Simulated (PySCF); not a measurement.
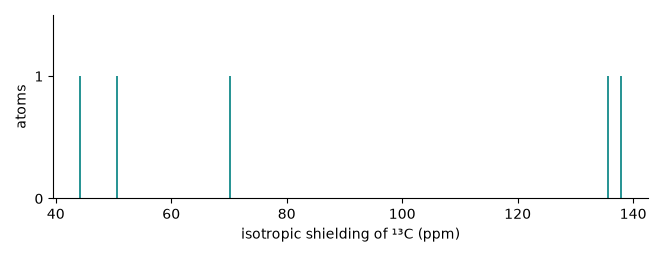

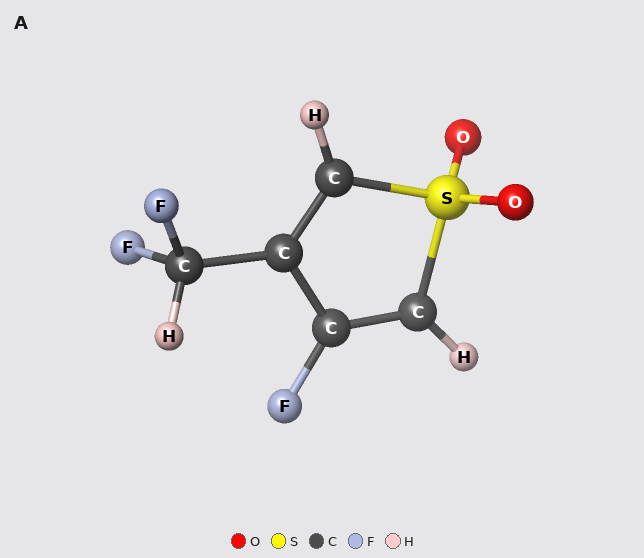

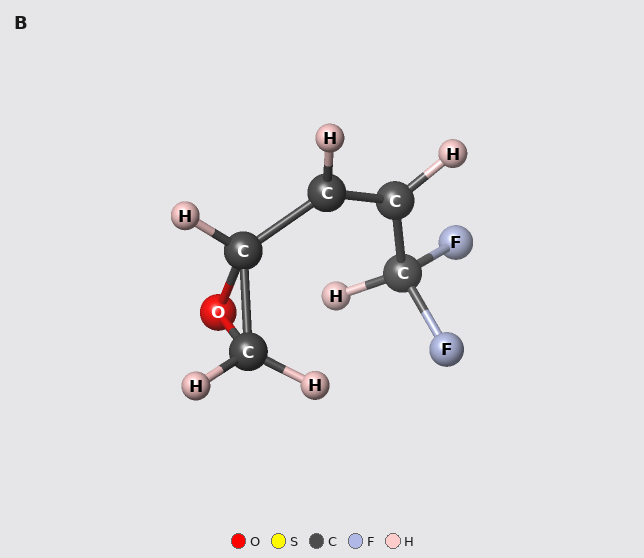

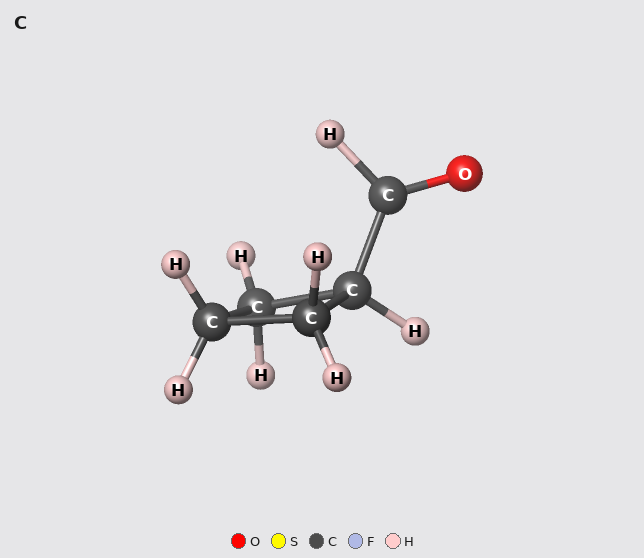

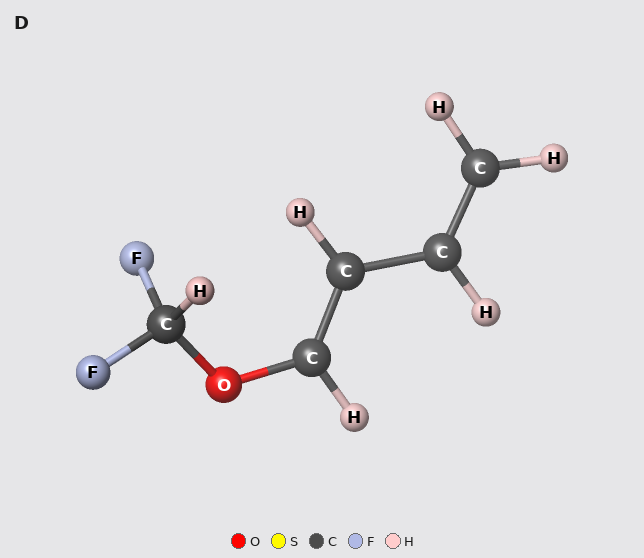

The sticks are computed shieldings of one of the molecules, for one fixed geometry (GFN2-xTB) with near-equal lines merged to their mean. Low shielding means a high chemical shift. Method: GIAO PBE0/pcSseg-1 NMR shielding, non-relativistic, gas phase (PySCF 2.14.0).

> Match the spectrum to a structure.

B, `FC(F)/C=C\[C@@H]1CO1`. Its 5 C atoms give lines at 44.2, 50.5, 70.2, 135.7, 137.8 ppm.

Run times: 4 timed runs behind this (PBE0/pcSseg-1 NMR shielding; inputs of 14 atoms) took 14 to 38 s of wall time each, on one thread (processor not recorded).
